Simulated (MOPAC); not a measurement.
# MNDO run of C3H9AlO (SMILES C[CH](C)[AlH][OH])

Aim: the vertical ionisation energy of C3H9AlO at MNDO, from 2 runs. 

The results are computed with MOPAC 23.2.5.

3 further runs of the same task are left out: 3 set aside as unsound or not needed.

## (1) The system as given

The species is C3H9AlO (14 atoms), meant as a singlet with charge 0. As SMILES, `C[CH](C)[AlH][OH]`. The shape was relaxed beforehand at MNDO. This is one conformer, not always the lowest.

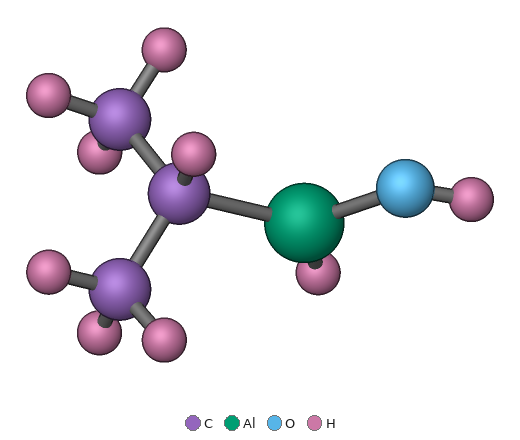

The structure, seen from a chosen angle (carbon purple, aluminium teal, oxygen blue, hydrogen pink).

## (2) The harmonic vibrations at MNDO

The input, job.mop:

```
MNDO THERMO FORCE SINGLET AUX(PRECISION=6) T=10M THREADS=1
MNDO frequencies
C[CH](C)[AlH][OH]
C     -0.924087 +1     0.580663 +1     1.168293 +1
C      0.235032 +1     0.026814 +1     0.331327 +1
C      0.533810 +1    -1.448852 +1     0.621318 +1
Al    -0.025531 +1     0.328082 +1    -1.483595 +1
O      1.055015 +1     1.315696 +1    -2.257725 +1
H     -1.879424 +1     0.051691 +1     0.970583 +1
H     -1.089794 +1     1.658398 +1     0.955231 +1
H     -0.720286 +1     0.497089 +1     2.256769 +1
H      1.147499 +1     0.603506 +1     0.623934 +1
H     -0.328835 +1    -2.108259 +1     0.392068 +1
H      1.395930 +1    -1.806613 +1     0.018713 +1
H      0.798868 +1    -1.611602 +1     1.687414 +1
H     -1.079241 +1    -0.229942 +1    -2.233451 +1
H      1.016380 +1     1.530625 +1    -3.162785 +1
```

Command:

```console
mopac job.mop
```

job.out:

```text
MOPAC v23.2.5
MNDO CALCULATION RESULTS
[...]
           Empirical Formula: C3 H9 O Al  =    14 atoms
      MOLECULAR POINT GROUP   :   Cs
[...]
 DIPOLE           X         Y         Z       TOTAL
 POINT-CHG.     0.008    -0.009     0.958     0.958
 HYBRID         0.314    -0.475     0.051     0.572
 SUM            0.322    -0.484     1.009     1.164
          GRADIENT NORM =   0.08590
[...]
         ENERGY IS NOT MEANINGFULL. ZERO POINT ENERGY PRINTED
[...]
 FREQUENCY            -2.75         C  1 -- C  2         +11.0% (-99.9%)      0.0%
[...]
 FREQUENCY           151.51         C  3 -- H 12         +16.5% (299.5%)      0.1%
[...]
 FREQUENCY          3257.42         C  1 -- H  6         +28.6% ( 55.1%)     99.0%
[...]
 FREQUENCY          3331.47         C  3 -- H 10         +18.3% ( 41.4%)     96.9%
[...]
 FREQUENCY          3332.56         C  1 -- H  6         +18.7% ( 41.9%)     96.9%
[...]
 FREQUENCY          4134.76         O  5 -- H 14         +99.6% (100.0%)     99.9%
[...]
   TEMP. (K)   PARTITION FUNCTION   H.O.F.    ENTHALPY  HEAT CAPACITY ENTROPY
                                   KCAL/MOL   CAL/MOLE    CAL/K/MOL  CAL/K/MOL
 298.00  VIB.     0.1323D+04                  3099.0569    20.0646    24.6822
         ROT.     0.1579D+06                   888.2803     2.9808    26.7666
         INT.     0.2088D+09                  3987.3372    23.0454    51.4488
         TRA.     0.7992D+27                  1480.4672     4.9680    39.3376
         TOT.                      -93.840    5467.8044    28.0134    90.7864
 200.00  VIB.     0.2305D+03                  1443.6485    13.7878    18.0291
         ROT.     0.8679D+05                   596.1613     2.9808    25.5779
[...]
           FORCE CONSTANT IN CARTESIAN COORDINATES (Millidynes/A)
    ATOM   CHEMICAL       X               Y               Z
   NUMBER   SYMBOL  FORCE CONSTANT  FORCE CONSTANT  FORCE CONSTANT
      1       C        8.809752        8.981834        8.904229
      2       C        8.151688        7.771592        7.188569
      3       C        8.966819        8.824580        8.904416
      4      Al        2.804169        4.982768        4.733411
      5       O        3.228388        6.995566        4.801992
      6       H        1.568996        1.751576        4.203414
      7       H        1.486767        5.292403        0.709733
      8       H        1.517378        1.910827        4.066696
      9       H        1.257271        1.751643        4.286239
     10       H        1.099957        2.219721        4.204308
[...]
 * JOB ENDED NORMALLY *
[...]
```

Wall time 0.1 s (1 thread of Intel Xeon 6975P-C (Granite Rapids), shared host).

## (3) The doublet cation: the energy at MNDO

The input, run.mop:

```
MNDO DOUBLET CHARGE=1 DISP 1SCF AUX(PRECISION=9) THREADS=1


C     -0.924087 +1     0.580663 +1     1.168293 +1
C      0.235032 +1     0.026814 +1     0.331327 +1
C      0.533810 +1    -1.448852 +1     0.621318 +1
Al    -0.025531 +1     0.328082 +1    -1.483595 +1
O      1.055015 +1     1.315696 +1    -2.257725 +1
H     -1.879424 +1     0.051691 +1     0.970583 +1
H     -1.089794 +1     1.658398 +1     0.955231 +1
H     -0.720286 +1     0.497089 +1     2.256769 +1
H      1.147499 +1     0.603506 +1     0.623934 +1
H     -0.328835 +1    -2.108259 +1     0.392068 +1
H      1.395930 +1    -1.806613 +1     0.018713 +1
H      0.798868 +1    -1.611602 +1     1.687414 +1
H     -1.079241 +1    -0.229942 +1    -2.233451 +1
H      1.016380 +1     1.530625 +1    -3.162785 +1
```

Command:

```console
mopac run.mop
```

run.out (excerpt; [...] marks lines left out):

```text
MOPAC v23.2.5
MNDO CALCULATION RESULTS
[...]
           Empirical Formula: C3 H9 O Al  =    14 atoms
      MOLECULAR POINT GROUP   :   Cs
[...]
     SCF FIELD WAS ACHIEVED
[...]
                              SUM =        132.87292 KCAL/MOL = FINAL HEAT OF FORMATION
          TOTAL ENERGY            =       -873.84438 EV
          ELECTRONIC ENERGY       =      -2983.63607 EV
          CORE-CORE REPULSION     =       2109.79168 EV
          COSMO AREA              =        135.30 SQUARE ANGSTROMS
          COSMO VOLUME            =        127.95 CUBIC ANGSTROMS
          IONIZATION POTENTIAL    =         16.472754 EV
          ALPHA SOMO LUMO (EV)    =        -16.519 -4.859
          BETA  SOMO LUMO (EV)    =        -16.473 -9.360
          NO. OF ALPHA ELECTRONS  =         15
          NO. OF BETA  ELECTRONS  =         14
          MOLECULAR WEIGHT        =         88.0850         POINT GROUP:  Cs
[...]
                             CARTESIAN COORDINATES
   1    C       -0.924087000     0.580663000     1.168293000
[...]
              NET ATOMIC CHARGES AND DIPOLE CONTRIBUTIONS
  ATOM NO.   TYPE          CHARGE      No. of ELECS.   s-Pop       p-Pop
    1          C          -0.003179        4.0032     1.22746     2.77572
    2          C          -0.157158        4.1572     1.28530     2.87186
    3          C          -0.003151        4.0032     1.22746     2.77569
    4         Al           1.070959        1.9290     0.84245     1.08660
    5          O          -0.509599        6.5096     1.75904     4.75056
    6          H           0.048239        0.9518     0.95176
    7          H           0.036951        0.9630     0.96305
    8          H           0.093014        0.9070     0.90699
    9          H           0.128673        0.8713     0.87133
   10          H           0.048235        0.9518     0.95177
   11          H           0.036910        0.9631     0.96309
   12          H           0.092997        0.9070     0.90700
[...]
 DIPOLE           X         Y         Z       TOTAL
 POINT-CHG.    -1.435    -1.189     0.564     1.947
 HYBRID         0.704     0.449     0.215     0.862
 SUM           -0.731    -0.740     0.779     1.300
[...]
                    (S**2)  =    0.762497
[...]
 * JOB ENDED NORMALLY *
[...]
```

Run time: 0.04 s. Hardware: 1 thread of Intel Xeon 6975P-C (Granite Rapids), shared host.

## (4) What came out

Level: MNDO.

| quantity | value |
| --- | --- |
| run 2, MNDO: heat of formation | -93.8 kcal/mol |
| run 2, MNDO: lowest harmonic wavenumber | 3i cm⁻¹ (imaginary) |
| run 2, MNDO: highest harmonic wavenumber | 4135 cm⁻¹ |
| doublet cation: total energy | -32.11319 Eh |
| doublet cation: HOMO energy (over α and β) | -16.47 eV |
| doublet cation: LUMO energy (over α and β) | -9.36 eV |
| doublet cation: heat of formation | 132.9 kcal/mol |
| doublet cation: ⟨S²⟩ | 0.762 |
| vertical ionisation energy (to the doublet cation) | 9.831 eV |

In words: Removing an electron at fixed nuclei costs 9.83 eV (227 kcal/mol). 1 mode is imaginary (lowest 3i cm⁻¹); so small a value may be numerical noise or a very soft motion.
